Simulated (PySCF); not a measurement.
# Mg⁺: atomic calculation

- system: Mg⁺, configuration 1s2 2s2 2p6 3s1, multiplicity 2.
- method: unrestricted TPSS, Sapporo-DZP-2012, spin-free X2C-1e, Gaussian nucleus (PySCF)

Outcome:

| quantity | value |
| --- | --- |
| outcome | converged |
| total energy | −200.070042 hartree |
| ⟨S²⟩ | 0.750 |
| SCF iterations | 5 |
| hardware | 1 thread of Arm Neoverse V1, 23 GiB of memory available, shared host |

What is odd here:

One thing in this input was made odd on purpose: angular grid far too coarse. The program ran to the end. The state is spherical (⟨L²⟩ = 0), so a coarse angular grid should matter little or not at all here.

Input file:
```python
from pyscf import gto, scf, dft, mp, cc
import basis_set_exchange as bse
mol = gto.M(atom="Mg 0 0 0", charge=1, spin=1, symmetry="D2h",
            basis=gto.basis.parse(bse.get_basis("Sapporo-DZP-2012", elements=["Mg"], fmt="nwchem", header=False)),
            nucmod="G")
mf = dft.UKS(mol, xc="TPSS").sfx2c1e()
mf.irrep_nelec = {'Ag': (3, 2), 'B1u': (1, 1), 'B2u': (1, 1), 'B3u': (1, 1)}
mf.kernel()
```

The script is an equivalent of what the driver set up; the driver started from orbitals of its own, so the log can be shorter than this script's would be, and it computed the properties (radii, ⟨L²⟩, response) afterwards. It also set what the script leaves out: ang = 14. It held the occupations shell by shell, which the script's counts by irreducible representation don't always enforce.

The run was one of a batch that the task file lists, launched with:
```bash
OMP_NUM_THREADS=1 python <driver script> TASK.json OUT
```

Output (extracts):
```
damping factor = 0
level_shift factor = 0
DIIS = <class 'pyscf.scf.diis.CDIIS'>
diis_start_cycle = 1
diis_space = 10
diis_damp = 0
SCF conv_tol = 1e-09
SCF conv_tol_grad = None
number electrons alpha = 6  beta = 5
XC functionals = TPSS
    J. Tao, J. P. Perdew, V. N. Staroverov, and G. E. Scuseria.,  Phys. Rev. Lett. 91, 146401 (2003)
    J. P. Perdew, J. Tao, V. N. Staroverov, and G. E. Scuseria.,  J. Chem. Phys. 120, 6898 (2004)
    J. Tao, J. P. Perdew, V. N. Staroverov, and G. E. Scuseria.,  Phys. Rev. Lett. 91, 146401 (2003)
    J. P. Perdew, J. Tao, V. N. Staroverov, and G. E. Scuseria.,  J. Chem. Phys. 120, 6898 (2004)
cycle= 1 E= -200.070008549445  delta_E= -0.00389  |g|= 0.0134  |ddm|= 0.0854
cycle= 2 E= -200.070026794656  delta_E= -1.82e-05  |g|= 0.0105  |ddm|= 0.015
cycle= 3 E= -200.070041722718  delta_E= -1.49e-05  |g|= 0.000247  |ddm|= 0.00281
cycle= 4 E= -200.070041736537  delta_E= -1.38e-08  |g|= 2.19e-05  |ddm|= 0.00014
cycle= 5 E= -200.070041736617  delta_E= -8.08e-11  |g|= 9.49e-07  |ddm|= 1.55e-05
converged SCF energy = -200.070041736617  <S^2> = 0.75002439  2S+1 = 2.0000244
```

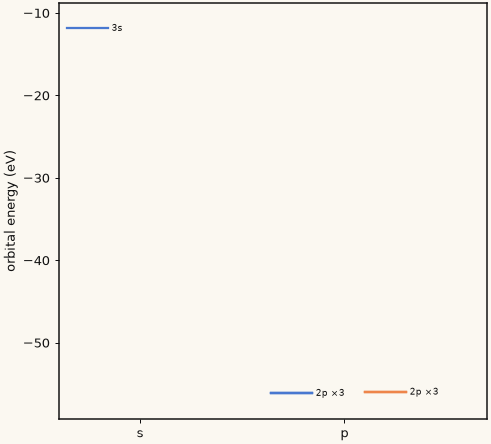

*Orbital energies of the mean field, from the top down to −56.1 eV, by angular momentum, α spin at the left of each column and β at the right; ×n counts the orbitals under one label.*

The highest filled orbital is 3s α at −11.9 eV, the lowest empty one s β at −9.73 eV.

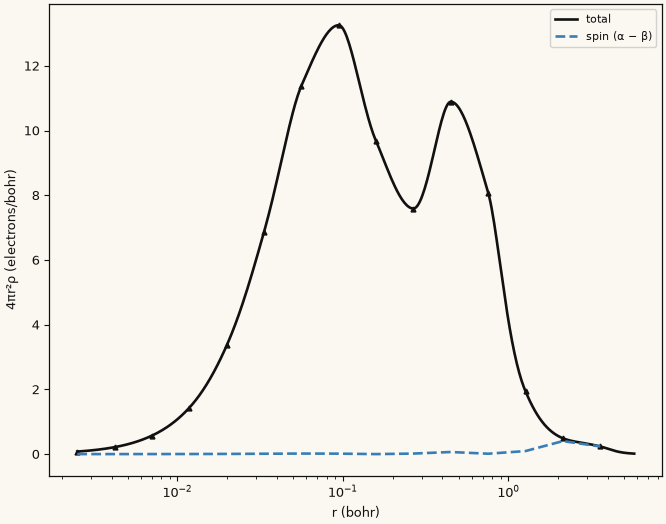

*Spherically averaged radial density 4πr²ρ of the mean field and its spin part; markers are the stored points, which are sparse, and the line is a monotone interpolation between them.*

The largest stored value is 13.3 electrons/bohr at r = 0.094 bohr. Root-mean-square radii of the shells: 1s 0.152, 2s 0.762, 2p 0.777, 3s 3.00 bohr.

The PySCF run behind this took 0.05 s on one thread of Arm Neoverse V1. The machine was shared with other jobs, which can slow a run. Work shared with other runs, such as the integrals, isn't counted.
